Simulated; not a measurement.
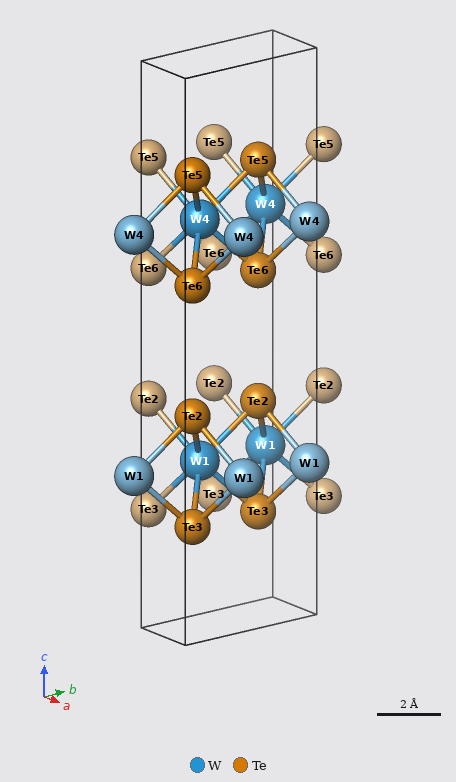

**Figure 1.** The structure (ball-and-stick view of the 1 × 2 repeat of the cell, with the vacuum cut short, seen slightly off an axis; neighbours outside the cell are drawn fainter; atoms are numbered from 1 in the order of the input).

Run report: WTe2, single-point calculation

The run: single-point calculation of WTe2 (slab, 6 atoms in the cell). Method and program: independent-particle optics of PBE bands, plane waves, PAW, no spin polarisation.

The geometry comes from this level: r2scan-rvv10. Figures and captions count atoms from 1; the log counts them from 0 in places.

## Input
```yaml
crystal:
  lattice:
    - [3.5363345991, 0.0, 0.0]
    - [-1.7681672995, 3.0625555991, 0.0]
    - [0.0, 0.0, 45.8634115184]
  atoms:
    - { symbol: W, position: [0.3333333333, 0.6666666667, 0.2196247889] }
    - { symbol: Te, position: [0.6666666667, 0.3333333333, 0.2588855481] }
    - { symbol: Te, position: [0.6666666667, 0.3333333333, 0.180406657] }
    - { symbol: W, position: [0.3333333333, 0.6666666667, 0.3908836551] }
    - { symbol: Te, position: [0.6666666667, 0.3333333333, 0.430101787] }
    - { symbol: Te, position: [0.6666666667, 0.3333333333, 0.3516228959] }
  periodic: [true, true, false]
kpoints:
  mp_grid: { grid: [6, 6, 1] }
hamiltonian:
  xc: pbe
scf:
  occupations: { method: fixed }
output:
  optics:
    e_range: [0, 12]
    de: 0.05
    sigma: 0.1
    bands: { spectra_wanted_up_to: 12 }
```

Hardware: 4 threads of Arm Neoverse N1, 60 GiB of memory available, shared host.

Launched with:
```bash
dft run input.yaml --threads 4 --pin off --max-ram 5529MiB --backend cpu --events-out ev --progress --plain --runs-dir out
```

## What the program printed
```
Engine: dft, aarch64-unknown-linux-gnu
Pseudopotentials: kind: paw
Pseudopotential: W, paw, valence charge 14, recommended cutoff 420 eV (normal), W.paw
Pseudopotential: Te, paw, valence charge 16, recommended cutoff 420 eV (normal), Te.paw
Functional definition: PBE
  parameter kappa = 0.804
  parameter beta = 0.06672455060314922
  exchange = pbe_x(kappa = kappa, mu = beta*pi^2/3)
  correlation = pbe_c(beta = beta)
Crystal: 6 atoms, lattice volume = 496.711 Å³
Basis set: ecut = 420 eV, 9651 PW (Γ)
Bands: 56, of which v1, the nominal top of the filled ones, is band 46 counted from 1 (45 counted from 0)
Symmetry: 12 space group operations
Space group: P-6m2 (ITA 187), of the structure as read, at distance tolerance 7.9e-5 Å
k-points: 7 of 36 (time reversal used)
Non-local potential: W, projectors of the file, l = 0: 3, l = 1: 2, l = 2: 2, l = 3: 1
Non-local potential: Te, projectors of the file, l = 0: 2, l = 1: 2, l = 2: 2, l = 3: 2
PAW form: soft (Blöchl's): semilocal exchange-correlation on the pseudo side does not see the compensation charge
PAW one-centre angular grid: W, 590 points (default); XC on 64 Gauss nodes
PAW one-centre angular grid: Te, 590 points (default); XC on 64 Gauss nodes
Initial density: superposition of atomic densities (neutral atoms: chi_scale 0, normalization atom), corrected by the library's trained network
Initial wavefunctions: pseudopotential atomic-orbital guess
Functional: x = pbe(κ = 0.804, μ = 0.2195149727645171), c = pbe(β = 0.06672455060314922)
SCF iter   1: F=—  HF=-48689.813068 eV  |F-HF|=—  |Δ(HF+E_count)|=         —  Δρ=2.47e-3  dr2=5.11e-2  ethr=1.77e-3  ⟨swp⟩=7.4  Hψ=1754  notcnv=0  defer=54
preconditioner: auto → Resta (q_TF=auto, 2.060 Å⁻¹)  ε∞=2.7  [insulator: Δε(μ)=1.077 eV  Ē_g=7.611 eV  n_scr=48 (ndim 8)  ℏωp=10.0 eV  f_vac=0.670  ε∞_Penn≈2.7  vacuum switching on, ρ_ref=4.2e-3 e/Å³]
SCF iter   2: F=—  HF=-48689.823685 eV  |F-HF|=—  |Δ(HF+E_count)|=   1.06e-2  Δρ=1.57e-3  dr2=7.25e-2  ethr=5.55e-5  ⟨swp⟩=4.7  Hψ=811  notcnv=0  defer=56
SCF iter   3: F=—  HF=-48689.820667 eV  |F-HF|=—  |Δ(HF+E_count)|=   3.02e-3  Δρ=1.02e-3  dr2=9.04e-3  ethr=5.55e-5  ⟨swp⟩=3.7  Hψ=533  notcnv=0  defer=56
SCF iter   4: F=—  HF=-48689.822779 eV  |F-HF|=—  |Δ(HF+E_count)|=   2.11e-3  Δρ=2.95e-4  dr2=7.01e-4  ethr=9.82e-6  ⟨swp⟩=3.1  Hψ=607  notcnv=0  defer=56
SCF iter   5: F=—  HF=-48689.822923 eV  |F-HF|=—  |Δ(HF+E_count)|=   1.44e-4  Δρ=9.40e-5  dr2=1.21e-4  ethr=7.62e-7  ⟨swp⟩=3.0  Hψ=593  notcnv=0  defer=54
SCF iter   6: F=—  HF=-48689.822929 eV  |F-HF|=—  |Δ(HF+E_count)|=   6.69e-6  Δρ=3.83e-5  dr2=8.63e-6  ethr=1.31e-7  ⟨swp⟩=3.3  Hψ=643  notcnv=0  defer=52
SCF iter   7: F=—  HF=-48689.822944 eV  |F-HF|=—  |Δ(HF+E_count)|=   1.48e-5  Δρ=1.25e-5  dr2=1.15e-6  ethr=9.38e-9  ⟨swp⟩=3.4  Hψ=836  notcnv=0  defer=53
SCF iter   8: F=—  HF=-48689.823046 eV  |F-HF|=—  |Δ(HF+E_count)|=   1.02e-4  Δρ=3.62e-6  dr2=1.81e-7  ethr=1.25e-9  ⟨swp⟩=3.9  Hψ=851  notcnv=0  defer=54
SCF iter   9: F=—  HF=-48689.823046 eV  |F-HF|=—  |Δ(HF+E_count)|=   5.74e-8  Δρ=1.30e-6  dr2=2.06e-8  ethr=1.96e-10  ⟨swp⟩=3.4  Hψ=753  notcnv=0  defer=54
SCF iter  10: F=—  HF=-48689.823046 eV  |F-HF|=—  |Δ(HF+E_count)|=   1.02e-8  Δρ=3.25e-7  dr2=9.58e-10  ethr=2.24e-11  ⟨swp⟩=3.1  Hψ=674  notcnv=0  defer=51
SCF iter  11: F=—  HF=-48689.823046 eV  |F-HF|=—  |Δ(HF+E_count)|=  3.86e-10  Δρ=1.03e-7  dr2=1.15e-10  ethr=1.04e-12  ⟨swp⟩=4.1  Hψ=859  notcnv=0  defer=51
SCF iter  12: F=—  HF=-48689.823046 eV  |F-HF|=—  |Δ(HF+E_count)|=  1.31e-10  Δρ=2.28e-8  dr2=1.47e-11  ethr=1.00e-12  ⟨swp⟩=2.1  Hψ=424  notcnv=0  defer=51
SCF iter  13: F=—  HF=-48689.823046 eV  |F-HF|=—  |Δ(HF+E_count)|=  1.09e-10  Δρ=1.39e-8  dr2=1.25e-11  ethr=1.00e-12  ⟨swp⟩=21.7  Hψ=2332  notcnv=0
SCF iter  14: F=-48689.823046 eV  HF=-48689.823046 eV  |F-HF|=3.57e-10  |Δ(HF+E_count)|=  8.00e-11  Δρ=6.43e-9  dr2=1.48e-12  ethr=1.00e-12  ⟨swp⟩=1.6  Hψ=823  notcnv=0
SCF 1 converged in 14 iterations: F = -48689.823046 eV  dr2 = 1.48e-12
  greatest PAW one-centre occupation: 0.999 electrons in one spin orbital (limit 2), on the W atom at site 3 (counted from 0), in its partial waves of l = 0
```

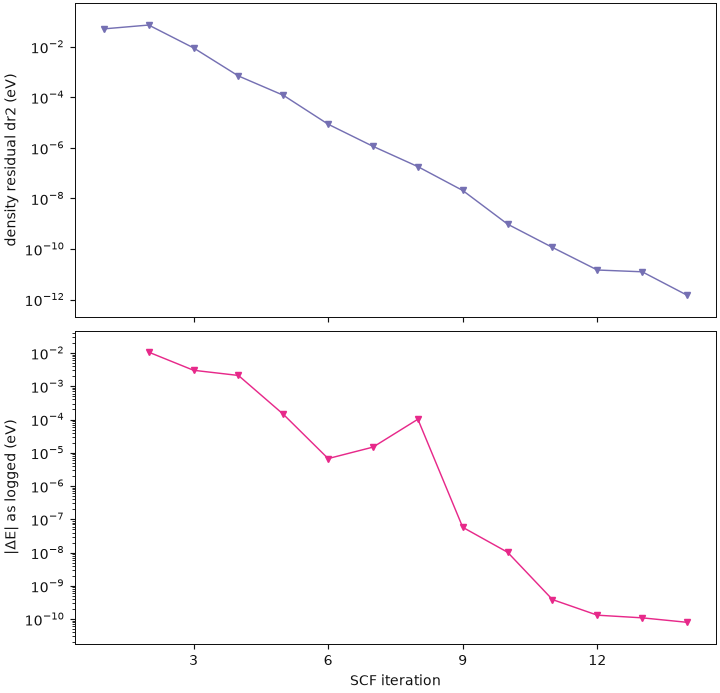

**Figure 2.** Convergence of the self-consistent field: density residual dr2 and size of the energy change against the SCF iteration. The residual falls almost steadily, with no more than small rises.

```
NSCF: frozen V_eff on 7 k-points
Optics k sum: 0 of 7 k-points
Optics k sum: 1 of 7 k-points
Optics k sum: 2 of 7 k-points
Optics k sum: 3 of 7 k-points
Optics k sum: 4 of 7 k-points
Optics k sum: 5 of 7 k-points
Optics k sum: 6 of 7 k-points
Optics k sum: 7 of 7 k-points
Optics k sum: 0 of 7 k-points
Optics k sum: 1 of 7 k-points
Optics k sum: 2 of 7 k-points
Optics k sum: 3 of 7 k-points
Optics k sum: 4 of 7 k-points
Optics k sum: 5 of 7 k-points
Optics k sum: 6 of 7 k-points
Optics k sum: 7 of 7 k-points
NSCF: frozen V_eff on 1 k-points
NSCF: frozen V_eff on 1 k-points
NSCF: frozen V_eff on 1 k-points
output.optics: what the bands over the 121 summed would add to eps1, eps2 and the energy-loss function is held between a lower and an upper bound (8 Lanczos steps). eps1, eps2 and their loss function (loss_summed_bands) are given on every row as the summed bands alone make them. Along an axis, on a row where the two bounds hold the loss function to about 1 % of the greater of itself and 0.5 % of |1/eps|, its cell (loss_completed) is given, with the completed eps1 and eps2 that it is formed of (a cell that is left empty reads nan in the table and null in the record). The two bounds hold it so along every axis on all 241 rows up to 12.000 eV. The run works to bound the rows up to 12.000 eV and no higher ones: a peak of the loss function over that energy may be left empty with no warning. To have the run work for it, set output.optics.bands.spectra_wanted_up_to to a higher energy. perfect_screening_sum, loss_f_sum_n_eff and, beside carriers, perfect_screening_limit are those of loss_summed_bands: over the bounded function the two sums would run over rows that are not all bounded, and lack what the bands left out lay past the top of the energy grid. Bounded is said of the bands left out alone, which are those that the basis at basis.ecutwfc holds: it says nothing of that cutoff, of the k-point mesh, of what the sum inside its cells errs by (eps2_relative_error), of the factors of all_electron_strengths, nor of how far the SCF is converged. The bands left out are taken at the k-points, and what their mean over the points' cells stands off that by is in neither bound: the run's estimate of it, which the test of a row counts in, is 0.16 % of |eps| at the most among the values given; where the mean stood off by over 0.5 % the points' spread read 0.1 to 3 times that
SCF converged after 14 iterations
Free energy (F): -48689.823046 eV
Harris-Foulkes:  -48689.823046 eV  (|F-HF|=3.57e-10)
Internal energy: -48689.823046 eV  (E = F + TS)
E sigma→0 (E₀):  -48689.823046 eV
Fermi energy:    -4.680665 eV
--- Per-component energies (eV) ---
  E_band       = -2813.601756
  E_kinetic    = 1626.652698
  E_local      = -474577.890503  (includes V_loc(G=0)·N_el)
  E_nonlocal   = -1236.464926
  E_hartree    = 237021.583252
  E_xc         = -1031.653139
  E_vxc        = -895.153973  (∫ρ·V_xc dr)
  E_paw        = -35777.054630  (= ΣΔE_a)
  E_vpaw       = -1773.911264  (= ΣTr[D̂ρ^β])
  E_aug_tail   = -0.000785  (compensation charges beyond the density's cutoff)
  E_ewald      = 225285.004986
  E_smearing   = -0.000000  (= −TS)
  E_closure    = -0.000000  (closes the sum)
  Σ components = -48689.823046   (vs F -48689.823046, Δ=0.00e0)
--- Band table (eV; the first three rows and the last of 7) ---
  k-point 0: bands = ["-78.5372", "-78.5372", "-42.8060", "-42.8059", "-42.7814", "-42.7814", "-42.7814", "-42.7814", "-41.3146", "-41.3146", "-41.3146", "-41.3146", "-41.3023", "-41.3023", "-41.3023", "-41.3023", "-41.2519", "-41.2519", "-41.2519", "-41.2519", "-41.2416", "-41.2412", "-41.2381", "-41.2381", "-41.2380", "-41.2380", "-41.2317", "-41.2314", "-17.8110", "-17.7823", "-16.6140", "-16.5588", "-10.4607", "-10.2353", "-7.0036", "-6.5585", "-6.5585", "-6.5555", "-6.5555", "-6.3783", "-5.6249", "-5.6249", "-5.6202", "-5.6202", "-5.3360", "-5.0142", "-1.6004 (-1.6004°)", "-1.6004 (-1.6004°)", "-1.5618 (-1.5618°)", "-1.5618 (-1.5618°)", "-1.3079 (-1.3079°)", "-1.3079 (-1.3079°)", "-1.2656 (-1.2656°)", "-1.2656 (-1.2656°)", "-0.6635", "-0.5728"]
  k-point 1: bands = ["-78.5363", "-78.5363", "-42.8111", "-42.8111", "-42.8036", "-42.8036", "-42.7884", "-42.7884", "-41.3098", "-41.3098", "-41.3096", "-41.3096", "-41.3051", "-41.3051", "-41.2993", "-41.2993", "-41.2524", "-41.2524", "-41.2471", "-41.2470", "-41.2449", "-41.2448", "-41.2356", "-41.2355", "-41.2353", "-41.2349", "-41.2290", "-41.2287", "-17.4118", "-17.3825", "-16.3565", "-16.3043", "-10.0148", "-9.7866", "-7.5233", "-7.5108", "-7.3971", "-7.1070", "-6.2388", "-6.2338", "-6.1286", "-6.1218", "-5.9043", "-5.6156", "-5.3895", "-5.1846", "-2.7854", "-2.5619", "-2.3809", "-2.2154", "-1.9775", "-1.9353", "-1.2142 (-1.2142°)", "-1.1651 (-1.1651°)", "-0.1159", "-0.0617"]
  k-point 2: bands = ["-78.5347", "-78.5347", "-42.8480", "-42.8480", "-42.8212", "-42.8212", "-42.8024", "-42.8024", "-41.3117", "-41.3117", "-41.3029", "-41.3029", "-41.2997", "-41.2997", "-41.2929", "-41.2929", "-41.2533", "-41.2533", "-41.2524", "-41.2523", "-41.2346", "-41.2345", "-41.2312", "-41.2311", "-41.2277", "-41.2273", "-41.2233", "-41.2230", "-16.3942", "-16.3640", "-15.7178", "-15.6736", "-9.6246", "-9.5754", "-8.8401", "-8.6543", "-8.6471", "-8.5617", "-6.8873", "-6.8784", "-6.5470", "-6.1870", "-5.8926", "-5.8096", "-5.5627", "-5.5468", "-3.1665", "-2.9279", "-2.7764", "-2.7515", "-1.9708", "-1.6011", "-0.8136", "-0.7344", "-0.0958", "0.2352"]
  k-point 6: bands = ["-78.5334", "-78.5334", "-42.8542", "-42.8542", "-42.8397", "-42.8397", "-42.8286", "-42.8286", "-41.3038", "-41.3038", "-41.3028", "-41.3028", "-41.3000", "-41.3000", "-41.2887", "-41.2887", "-41.2582", "-41.2582", "-41.2576", "-41.2575", "-41.2264", "-41.2263", "-41.2239", "-41.2235", "-41.2200", "-41.2200", "-41.2198", "-41.2196", "-15.3156", "-15.2855", "-15.0615", "-15.0259", "-9.7566", "-9.7303", "-9.5063", "-9.4809", "-8.8343", "-8.8002", "-8.0440", "-7.9487", "-7.8857", "-7.8296", "-6.7249", "-6.4409", "-4.7257", "-4.6807", "-3.6147", "-3.6144", "-2.7062", "-2.4828", "-1.9071", "-1.6977", "-0.7004", "-0.2791", "-0.1615", "0.0497"]
  ° read free of the cell's end (the report's vacuum.weakly_bound_levels)
```

## File optics_head.txt
```
# E[eV]	eps2_xx	eps2_yy	eps2_zz	eps2_xy	eps2_xz	eps2_yz	eps1_xx	eps1_yy	eps1_zz	eps1_xy	eps1_xz	eps1_yz	loss_summed_bands_xx	loss_summed_bands_yy	loss_summed_bands_zz	eps1_completed_xx	eps1_completed_yy	eps1_completed_zz	eps2_completed_xx	eps2_completed_yy	eps2_completed_zz	loss_completed_xx	loss_co
# format = dft-optics/6
# eps_inf(xx yy zz) = 6.550612 6.550612 3.794914
# eps_inf_bands = all
# eps_inf_summed_bands(xx yy zz) = 6.511615 6.511615 3.758066
# eps_inf_completed(xx yy zz) = 6.550612 6.550612 3.794914
# k_sum = mesh_cells
# eps2_relative_error = 0.0016
# eps_inf_relative_error = 0.0039
# f_sum_n_eff(xx yy zz) = 53.165645 53.165645 53.860564 of n_electrons = 92.000000
# f_sum_n_eff_momentum_only(xx yy zz) = 37.992786 37.992786 38.363611
# loss_f_sum_n_eff(xx yy zz) = 53.167017 53.167017 53.855647
# perfect_screening_sum(xx yy zz) = 0.846428 0.846428 0.733906
# perfect_screening_sum_on_rows(xx yy zz) = 0.846428 0.846428 0.733906
# the maxima of the summed bands' own loss function (the loss_summed_bands columns) are measured between the rows too: peak_sampling_summed_bands says what part of their heights the rows count for, and missed_extrema_summed_bands lists those of which they count for under four fifths, the half width
# peak_sampling_summed_bands_xx(least_part_sampled least_sampled_at_ev n_extrema n_missed) = 9.864720e-1 2.580670380223327 14 0
# peak_sampling_summed_bands_yy(least_part_sampled least_sampled_at_ev n_extrema n_missed) = 9.864720e-1 2.5806703802233266 14 0
# peak_sampling_summed_bands_zz(least_part_sampled least_sampled_at_ev n_extrema n_missed) = 9.963977e-1 10.880722429858883 16 0
# peak_sampling_completed and missed_extrema_completed say the same of the loss function that is bounded in the bands left out (the loss_completed columns), of its maxima between two points that are bounded alone
# peak_sampling_completed_xx(least_part_sampled least_sampled_at_ev n_extrema n_missed) = 9.854834e-1 2.5799278789915965 14 0
# peak_sampling_completed_yy(least_part_sampled least_sampled_at_ev n_extrema n_missed) = 9.854834e-1 2.5799278789915965 14 0
# peak_sampling_completed_zz(least_part_sampled least_sampled_at_ev n_extrema n_missed) = 9.953110e-1 11.531619872850323 16 0
# n_bands = 121
# n_bands_set_by = photon_energy
# the loss_summed_bands columns' heights are not shown to be converged in n_bands (drawn for output.optics.bands)
# valid_up_to_ev = 18.984649
# least_direct_gap_ev = 1.065981e0 at k(fractional) = 0.333333 0.333333 0.000000, k_point = 6, channel = 0, bands = 45 46 (counted from 0)
# evaluated_top_ev = 94.850000
# all_electron_strengths = true
# band_completion = completed
# the eps1, eps2 and loss_summed_bands columns, and eps_inf_summed_bands or eps1_interband_at_0, are the summed bands' own on every row. eps_inf is eps_inf_completed where that is given along all three axes. loss_summed_bands is the loss function of that eps1 and eps2 (beside carriers the total's).
# response = whole
# tolerance = 0.01
# method = lanczos_chains
# lanczos_steps = 8
# chains_run = together
# ended_by = wanted_rows_settled
# boundable_up_to_ev = 18.984649
# wanted_up_to_ev = 12.000000
# the run works to bound the rows up to wanted_up_to_ev and no higher ones, so that a peak of the completed columns over that energy may read nan with no warning: a higher spectra_wanted_up_to under output.optics.bands (a deck at auto types it in the place of auto) has the run work for it too
# change_inside_cells = 0.0016 (estimated)
# the bands left out are taken at the k-points, and what their mean over the points' cells stands off that by is in neither bound: this much, as a part of |eps| at the most among the values given, which the test of a row counts in (under method = linear_solves it holds an estimate of how far a sum a
# bound_at_0(xx yy zz) = bounded bounded bounded
# rows_by_bound_xx(bounded bounds_too_wide limited_by_band_error limited_by_mesh_spread above_boundable_range not_finite) = 241 0 0 0 0 0
# rows_by_bound_yy(bounded bounds_too_wide limited_by_band_error limited_by_mesh_spread above_boundable_range not_finite) = 241 0 0 0 0 0
# rows_by_bound_zz(bounded bounds_too_wide limited_by_band_error limited_by_mesh_spread above_boundable_range not_finite) = 241 0 0 0 0 0
# bounded_ranges_ev_xx = 0.000000-12.000000
# bounded_ranges_ev_yy = 0.000000-12.000000
# bounded_ranges_ev_zz = 0.000000-12.000000
```

## Results in brief

- outcome: converged
- electrons treated: 92
- free energy: −48689.8230 eV
- Fermi energy: −4.681 eV
- gap on the k-point mesh: 1.07 eV
- wall time: 2.6 min (CPU time 9.9 min)
- peak memory: 1.7 GiB

## Remarks

Spin–orbit coupling is left out, which matters for W.
